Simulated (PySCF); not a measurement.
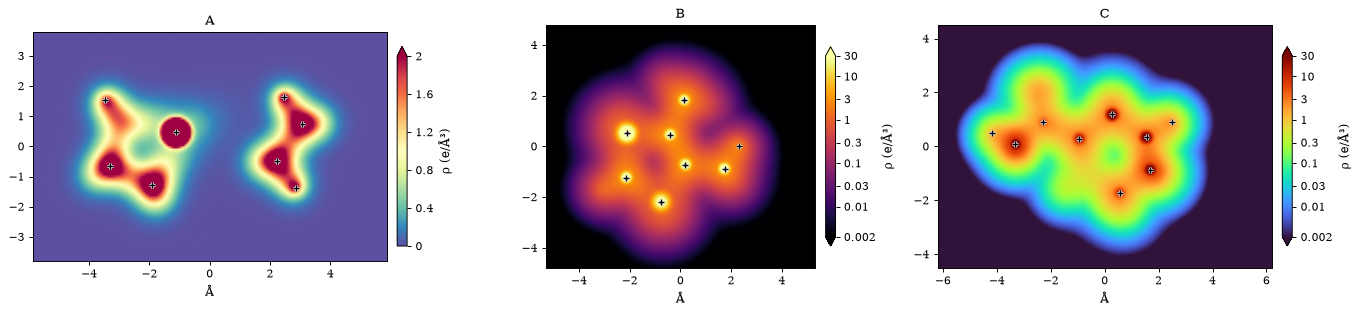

The electron density of 3 systems, each on a plane through atoms (crosses mark nuclei in the plane).

Method: PBE0/pcSseg-1, SCF density, gas phase, non-relativistic (PySCF).

System 1: C₅H₇P₂ (charge −1), the plane of atoms P3, C2 and C6. Geometry: GFN2-xTB, normal-mode sample at 600 K.

```tsv
atom	x (Å)	y (Å)	z (Å)
C	-0.6159	1.6473	-0.5749
C	0.3342	0.5855	-0.1440
P	1.9512	1.1228	-0.3612
C	2.5079	-0.4674	0.1391
P	1.4797	-1.7991	0.3731
C	0.1181	-0.6574	0.2742
C	-1.3013	-1.2455	0.4961
H	-1.5262	0.9444	-0.9161
H	-0.1127	2.3774	-1.4188
H	-0.9974	2.5024	0.2721
H	3.5776	-0.7557	-0.1400
H	-1.3417	-2.0090	-0.2366
H	-2.1195	-0.6160	0.1826
H	-1.4739	-1.6656	1.5287
```

System 2: C₆H₉NO₂, the plane of atoms C5, C6 and N7. Geometry: GFN2-xTB, MD frame at 250 fs, 200 K.

```xyz
18

O     2.6211   -1.0612    0.6065
C     1.9295   -0.1402    0.2498
O     2.4459    1.0447   -0.1318
C     0.3879   -0.0854    0.3463
C    -0.2820   -1.3397    0.8860
C    -1.7705   -1.3215    0.5293
N    -2.4096   -0.5510   -0.1680
C    -1.7209    0.4365   -0.9510
C    -0.2178    0.1853   -1.1078
H     3.4209    1.0014   -0.2072
H     0.2531    0.8639    0.8638
H     0.1518   -2.2532    0.4965
H    -0.1587   -1.2916    1.9679
H    -2.3926   -2.0476    1.0590
H    -1.8546    1.4090   -0.4272
H    -2.1135    0.4624   -1.9368
H     0.2669    1.0732   -1.4453
H     0.0190   -0.6722   -1.6949
```

System 3: C₆H₁₄SSi (SMILES CCCS[SiH]1CCC1), the plane of atoms Si5, C6 and C7. Geometry: GFN2-xTB.

```yaml
atoms:
  - { symbol: C, position_ang: [-3.1908, -0.2759, 1.0267] }
  - { symbol: C, position_ang: [-2.3766, -0.3119, -0.2591] }
  - { symbol: C, position_ang: [-1.6593, 1.0014, -0.5239] }
  - { symbol: S, position_ang: [-0.4622, 1.4611, 0.7836] }
  - { symbol: Si, position_ang: [0.9916, -0.1017, 0.5595] }
  - { symbol: C, position_ang: [1.7147, -0.4178, -1.1791] }
  - { symbol: C, position_ang: [3.1384, -0.2720, -0.6093] }
  - { symbol: C, position_ang: [2.8213, 0.3843, 0.7470] }
  - { symbol: H, position_ang: [-3.9625, 0.4882, 0.9660] }
  - { symbol: H, position_ang: [-2.5474, -0.0443, 1.8723] }
  - { symbol: H, position_ang: [-3.6674, -1.2368, 1.2030] }
  - { symbol: H, position_ang: [-1.6425, -1.1202, -0.2110] }
  - { symbol: H, position_ang: [-3.0375, -0.5106, -1.1074] }
  - { symbol: H, position_ang: [-2.3685, 1.8280, -0.5469] }
  - { symbol: H, position_ang: [-1.1172, 0.9691, -1.4684] }
  - { symbol: H, position_ang: [0.5654, -1.2976, 1.2909] }
  - { symbol: H, position_ang: [1.5248, -1.3732, -1.6610] }
  - { symbol: H, position_ang: [1.4929, 0.3659, -1.9020] }
  - { symbol: H, position_ang: [3.5889, -1.2521, -0.4602] }
  - { symbol: H, position_ang: [3.8047, 0.3157, -1.2393] }
  - { symbol: H, position_ang: [3.3736, -0.0367, 1.5815] }
  - { symbol: H, position_ang: [3.0051, 1.4564, 0.7354] }
```

Q: Match each panel to its system.

A: Panel A is system 3, C₆H₁₄SSi: the plane holds C, Si and H. C–C (1.52 Å): the density is about 1.6 e/Å³ at the midpoint. Panel B is system 1, C₅H₇P₂: the plane holds C, P and H. C–C (1.33 Å): ρ is about 2.3 e/Å³ halfway. Panel C is system 2, C₆H₉NO₂: the plane holds C, O, N and H. C–N (1.22 Å): ρ at the midpoint is about 3.1 e/Å³.

Cost: 3 timed runs behind this (PBE0/pcSseg-1 NMR shielding; inputs of 14 to 22 atoms) took 23 to 78 s of wall time each, on one thread of Arm Neoverse V2 or Intel Xeon Platinum 8488C. The hosts were shared, so the times are rough.
